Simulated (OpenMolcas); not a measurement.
## Run report: SiO, single-point calculation

- system: SiO
- method: HF/STO-3G, UHF (OpenMolcas 26.06)

The geometry comes from this level: PBE0-D4/def2-TZVP.

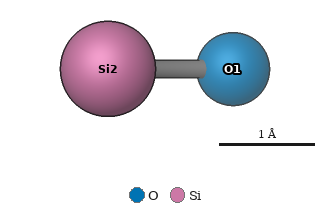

The structure (ball-and-stick view, seen at a tilt; atoms are numbered from 1 in the order of the input).

### Input
```
* OSi Hartree-Fock

&gateway
  baslib
  $CurrDir
  coord
  2
  angstrom
  O       -0.640700       0.231500      -0.324000
  Si       0.640700      -0.231500       0.324000
  basis
  STO-3G
  group
  NoSym

&seward

&scf
  uhf
  scramble
  0.25
  prorbitals
  1 1
```

Run as:
```bash
export MOLCAS_MEM=1860
pymolcas step1.inp > step1.log
```

### What the program printed
```
--- Start Module: gateway ---

                                              &GATEWAY

                       available to each process: 1.9 GB of memory, 1 thread

 Basis Set     1 Label: O.STO-3G
 Basis set is read from library:.
 basistype.tbl is not found

 Basis Set     2 Label: SI.STO-3G
 Basis set is read from library:.
 basistype.tbl is not found

++    Symmetry information:
      ---------------------

                    Character Table for C1

                             E
                    a        1  x, y, xy, Rz, z, xz, Ry, yz, Rx, I
--

++    Basis set information:
      ----------------------

      Basis set label: O.STO-3G.........

      Electronic valence basis set:
      ------------------
      Associated Effective Charge   8.000000 au
      Associated Actual Charge      8.000000 au
      Nuclear Model: Point charge

      Shell  nPrim  nBasis  Cartesian Spherical Contaminant
         s       6       2        X
         p       3       1        X

      Basis set label: SI.STO-3G.........

      Electronic valence basis set:
      ------------------
      Associated Effective Charge  14.000000 au
      Associated Actual Charge     14.000000 au
      Nuclear Model: Point charge

      Shell  nPrim  nBasis  Cartesian Spherical Contaminant
         s       9       3        X
         p       6       2        X
--

++    Molecular structure info:
      -------------------------

                    ************************************************
                    **** Cartesian Coordinates / bohr, angstrom ****
                    ************************************************

     Center  Label                x              y              z                     x              y              z
        1      O1              -1.210748       0.437472      -0.612271             -0.640700       0.231500      -0.324000
        2      SI2              1.210748      -0.437472       0.612271              0.640700      -0.231500       0.324000
--

            Nuclear Potential Energy             39.28333234 au

--- Stop Module: gateway /rc=_RC_ALL_IS_WELL_ ---

--- Start Module: seward ---

                                              &SEWARD

                       available to each process: 1.9 GB of memory, 1 thread

               SEWARD will generate:
                  Multipole Moment integrals up to order  2
                  Kinetic Energy integrals
                  Nuclear Attraction integrals (point charge)
                  One-Electron Hamiltonian integrals
                  Velocity integrals
                  Orbital angular momentum around (  0.3299  -0.1192   0.1668 )
                  Velocity quadrupole around (  0.3299  -0.1192   0.1668 )
                  Two-Electron Repulsion integrals

                   Integrals are discarded if absolute value <: 1.00E-14
                   Integral cutoff threshold is set to       <: 1.00E-16

            Nuclear Potential Energy             39.28333234 au

      Basis set specifications :
      Symmetry species         a
      Basis functions           14

--- Stop Module: seward /rc=_RC_ALL_IS_WELL_ ---

--- Start Module: scf ---

                                                &SCF

                       available to each process: 1.9 GB of memory, 1 thread

++    Input section:
      --------------

      Header of the integral files:

      Cartesian coordinates in angstrom:
      -----------------------------------------------------
      No.  Label        X            Y            Z
      -----------------------------------------------------
       1   O1        -0.64070000   0.23150000  -0.32400000
       2   SI2        0.64070000  -0.23150000   0.32400000
      -----------------------------------------------------
      Nuclear repulsion energy =   39.28333234
--

++    Orbital specifications:
      -----------------------

      Symmetry species               1
                                     a
      Frozen orbitals                0
      Occupied orbitals alpha       11
      Occupied orbitals beta        11
      Secondary orbitals alpha       3
      Secondary orbitals beta        3
      Deleted orbitals               0
      Total number of orbitals      14
      Number of basis functions     14
--

      Molecular charge                           0.000

++    Optimization specifications:
      ----------------------------

      SCF Algorithm: Conventional USCF
      D(i)-D(i-1) density differences are used
      Number of density matrices in core                 5
      Maximum number of NDDO SCF iterations            400
      Maximum number of HF SCF iterations              400
      Threshold for SCF energy change             1.00E-09
      Threshold for density matrix                1.00E-04
      Threshold for Fock matrix                   1.50E-04
      Threshold for linear dependence             1.00E-09
      Threshold at which DIIS is turned on        1.50E-01
      Maximum depth in the DIIS procedure                5
      Maximum depth in the BFGS Hessian update          30
      Threshold at which QNR/C2DIIS is turned on  7.50E-02
      Threshold for Norm(delta) (QNR/C2DIIS)      1.00E-03
      All orbitals punched on: UHFORB
--

      Input vectors read from INPORB
      Orbital file label: *Guess orbitals
      Start orbitals are scrambled in order to introduce symmetry breaking

++ Convergence information
                               UHF SCF        iterations: Energy and convergence statistics

Iter     Tot. SCF        One-elec.       Two-elec.     Energy      Max Dij or  Max Fij      DNorm      TNorm      AccCon     Time
         Energy          Energy          Energy        Change      Delta Norm                                                in Sec.
   1  -358.959552750  -583.038413257   184.795528165   0.00E+00    9.34E-01*   1.88E-01*    7.34E+00   6.41E+01   None         0.
   2  -358.292380241  -578.853315346   181.277602763   6.67E-01*   9.81E-01*   3.63E-01*    4.53E+00   6.42E+01   EDIIS        0.
   3  -358.384804225  -578.676312954   181.008176387  -9.24E-02*   2.51E-01*   1.59E-01*    3.79E+00   6.42E+01   EDIIS        0.
   4  -359.392584418  -581.080423520   182.404506760  -1.01E+00*   1.16E-01*   3.61E-02*    1.23E+00   6.41E+01   EDIIS        0.
   5  -359.392954413  -581.392259937   182.715973182  -3.70E-04*   2.07E-02*   1.75E-02*    3.39E-01   6.40E+01   c2DIIS       0.
   6  -359.398092399  -581.220500594   182.539075853  -5.14E-03*   2.63E-02*   3.86E-03*    7.57E-02   6.41E+01   QNRc2DIIS    0.
   7  -359.398242430  -581.236424471   182.554849699  -1.50E-04*   5.36E-02*   2.64E-03*    4.39E-02   6.41E+01   QNRc2DIIS    0.
   8  -359.398403607  -581.229767610   182.548031661  -1.61E-04*   1.23E-02*   1.46E-03*    9.40E-02   6.41E+01   QNRc2DIIS    0.
   9  -359.398425869  -581.229849599   182.548091388  -2.23E-05*   2.10E-02*   1.00E-03*    2.14E-02   6.41E+01   QNRc2DIIS    0.
  10  -359.398447686  -581.228947904   182.547167876  -2.18E-05*   8.72E-03*   7.06E-04*    3.52E-02   6.41E+01   QNRc2DIIS    0.
  11  -359.398452702  -581.228820004   182.547034960  -5.02E-06*   9.78E-03*   6.32E-04*    1.39E-02   6.41E+01   QNRc2DIIS    0.
  12  -359.398457773  -581.229245218   182.547455103  -5.07E-06*   3.92E-03*   2.96E-04*    1.55E-02   6.41E+01   QNRc2DIIS    0.
  13  -359.398459092  -581.229292512   182.547501078  -1.32E-06*   2.46E-02*   3.77E-04*    5.90E-03   6.41E+01   QNRc2DIIS    0.
  14  -359.398466766  -581.229170201   182.547371094  -7.67E-06*   7.23E-03*   3.30E-04*    3.66E-02   6.41E+01   QNRc2DIIS    0.
  15  -359.398468403  -581.229031887   182.547231142  -1.64E-06*   1.54E-02*   3.51E-04*    1.05E-02   6.41E+01   QNRc2DIIS    0.
  16  -359.398469365  -581.228663570   182.546861863  -9.62E-07*   4.21E-03*   4.65E-04*    2.25E-02   6.41E+01   QNRc2DIIS    0.
  17  -359.398472125  -581.228578986   182.546774520  -2.76E-06*   2.05E-01*   5.10E-04*    5.89E-03   6.41E+01   QNRc2DIIS    0.
  18  -359.398464182  -581.223401819   182.541605295   7.94E-06*   1.43E-01*   3.57E-03*    2.81E-01   6.41E+01   QNRc2DIIS    0.
  19  -359.398457327  -581.229663227   182.547873558   6.86E-06*   5.07E-02*   2.30E-04*    1.98E-01   6.41E+01   QNRc2DIIS    0.
  20  -359.398461387  -581.228665674   182.546871946  -4.06E-06*   1.30E-02*   1.03E-03*    7.01E-02   6.41E+01   QNRc2DIIS    0.
  21  -359.398458399  -581.228803292   182.547012551   2.99E-06*   3.45E-02*   8.21E-04*    1.75E-02   6.41E+01   QNRc2DIIS    0.
  22  -359.398458161  -581.229314768   182.547524265   2.37E-07*   9.19E-04    7.84E-05     4.73E-02   6.41E+01   QNRc2DIIS    0.
  23  -359.398458199  -581.229386737   182.547596196  -3.81E-08*   2.09E-03*   4.42E-05     1.39E-03   6.41E+01   QNRc2DIIS    0.
  24  -359.398458209  -581.229459773   182.547669222  -1.00E-08*   1.99E-04    1.25E-05     2.93E-03   6.41E+01   QNRc2DIIS    0.
  25  -359.398458211  -581.229458832   182.547668279  -1.73E-09*   2.60E-04    9.89E-06     2.84E-04   6.41E+01   QNRc2DIIS    0.
  26  -359.398458212  -581.229466575   182.547676021  -1.30E-09*   2.47E-04    1.16E-05     3.71E-04   6.41E+01   QNRc2DIIS    0.
  27  -359.398458214  -581.229463014   182.547672459  -1.46E-09*   7.29E-04    9.81E-06     3.52E-04   6.41E+01   QNRc2DIIS    0.
  28  -359.398458206  -581.229459015   182.547668467   7.94E-09*   1.48E-03*   3.56E-05     1.07E-03   6.41E+01   QNRc2DIIS    0.
  29  -359.398458213  -581.229450748   182.547660194  -6.98E-09*   5.93E-04    6.55E-06     2.06E-03   6.41E+01   QNRc2DIIS    0.
  30  -359.398458214  -581.229456209   182.547665654  -5.64E-10    2.49E-04    6.63E-06     8.10E-04   6.41E+01   QNRc2DIIS    0.

       Convergence after  30 Iterations
--

 *****************************************************************************************************************************
 *                                             SCF/KS-DFT Program, Final results                                             *
 *                                                       Final Results                                                       *
 *****************************************************************************************************************************

::    Total SCF energy                               -359.3984582135
      One-electron energy                            -581.2294562095
      Two-electron energy                             182.5476656541
      Nuclear repulsion energy                         39.2833323419
      Kinetic energy (interpolated)                   355.8454731562
      Virial theorem                                    1.0099846291
      Total spin, S(S+1)                                0.0000000082
      Total spin, S                                     0.0000000082
      Max non-diagonal density matrix element           0.0001609952
      Max non-diagonal Fock matrix element              0.0000468791

      All orbitals with orbital energies smaller than  E(LUMO)+0.5 are printed

++    Molecular orbitals:
      -------------------

      Title: UHF orbitals (alpha)

      Molecular orbitals for symmetry species 1: a

          Orbital            1         2         3         4         5         6         7         8         9        10
          Energy          -67.8610  -20.1090   -5.8806   -3.8978   -3.8968   -3.8968   -1.1538   -0.4777   -0.3057   -0.3057
          Occ. No.          1.0000    1.0000    1.0000    1.0000    1.0000    1.0000    1.0000    1.0000    1.0000    1.0000

          Orbital           11        12        13        14
          Energy           -0.2820    0.2931    0.2931    0.6713
          Occ. No.          1.0000    0.0000    0.0000    0.0000

--

      All orbitals with orbital energies smaller than  E(LUMO)+0.5 are printed

++    Molecular orbitals:
      -------------------

      Title: UHF orbitals (beta)

      Molecular orbitals for symmetry species 1: a

          Orbital            1         2         3         4         5         6         7         8         9        10
          Energy          -67.8610  -20.1091   -5.8806   -3.8978   -3.8968   -3.8968   -1.1539   -0.4777   -0.3058   -0.3058
          Occ. No.          1.0000    1.0000    1.0000    1.0000    1.0000    1.0000    1.0000    1.0000    1.0000    1.0000

          Orbital           11        12        13        14
          Energy           -0.2820    0.2931    0.2931    0.6713
          Occ. No.          1.0000    0.0000    0.0000    0.0000

--

++    Molecular charges:
      ------------------

      Mulliken charges per centre and basis function type
      ---------------------------------------------------

                            O1                      SI2
                     alpha        beta       alpha        beta
      1s           1.9598      1.9598      2.8964      2.8964
      2px          0.7691      0.7691      1.3346      1.3346
      2pz          0.7600      0.7600      1.2665      1.2665
      2py          0.7585      0.7585      1.2551      1.2550
      Total        4.2474      4.2475      6.7526      6.7525
      Total              8.4948                 13.5052

      Charge           -0.4948                  0.4948

      Total electronic charge=   22.000000

      Total            charge=   -0.000000
--

++    Molecular orbitals:
      -------------------

      Title: Natural orbitals

      Molecular orbitals for symmetry species 1: a

          Orbital            1         2         3         4         5         6         7         8         9        10
          Energy          -67.8610  -20.1091   -5.8806   -3.8978   -3.8968   -3.8968   -1.1532   -0.4773   -0.2852   -0.3038
          Occ. No.          2.0000    2.0000    2.0000    2.0000    2.0000    2.0000    2.0000    2.0000    2.0000    2.0000

          Orbital           11        12        13        14
          Energy           -0.3055    0.2968    0.2967    0.6639
          Occ. No.          2.0000    0.0000    0.0000    0.0000

--

++    Molecular properties:
      ---------------------

      Charge (e):
                      =   -0.0000
      Dipole Moment (debye):
      Origin of the operator (angstrom)=    0.1746   -0.0631    0.0883
                   X=  1.6125E+00               Y= -5.8263E-01               Z=  8.1543E-01           Total=  1.8985E+00
      Quadrupole Moment (debye*angstrom):
      Origin of the operator (angstrom)=    0.1746   -0.0631    0.0883
                  XX= -1.6812E+01              XY=  1.3667E+00              XZ= -1.9128E+00              YY= -1.3523E+01
                  YZ=  6.9111E-01              ZZ= -1.3997E+01
      In traceless form (debye*angstrom)
                  XX= -3.0519E+00              XY=  2.0500E+00              XZ= -2.8692E+00              YY=  1.8811E+00
                  YZ=  1.0367E+00              ZZ=  1.1708E+00
--

--- Stop Module: scf /rc=_RC_ALL_IS_WELL_ ---

.##################.
.# Happy landing! #.
.##################.

    Timing: Wall=1.80 User=1.43 System=0.36
```

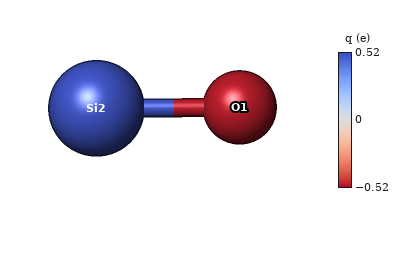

Mulliken charges, as the colour of each atom (ball-and-stick view, seen at a tilt; atoms are numbered from 1 in the order of the input). By element: O −0.49 and Si +0.49 e.

### Results in brief

| quantity | value |
| --- | --- |
| outcome | converged |
| total energy | −359.398458 hartree |
| basis functions | 14 |
| HOMO | −7.67 eV |
| LUMO | 7.97 eV |
| dipole moment | 1.90 debye |
| hardware | 1 thread of Arm Neoverse V1, 24 GiB of memory available, shared host |
| wall time | 2 s |
| peak memory | 0.37 GiB |

### Remarks

The record of the run, not the program, notes: the Hartree-Fock reference is not the lowest state of its kind.
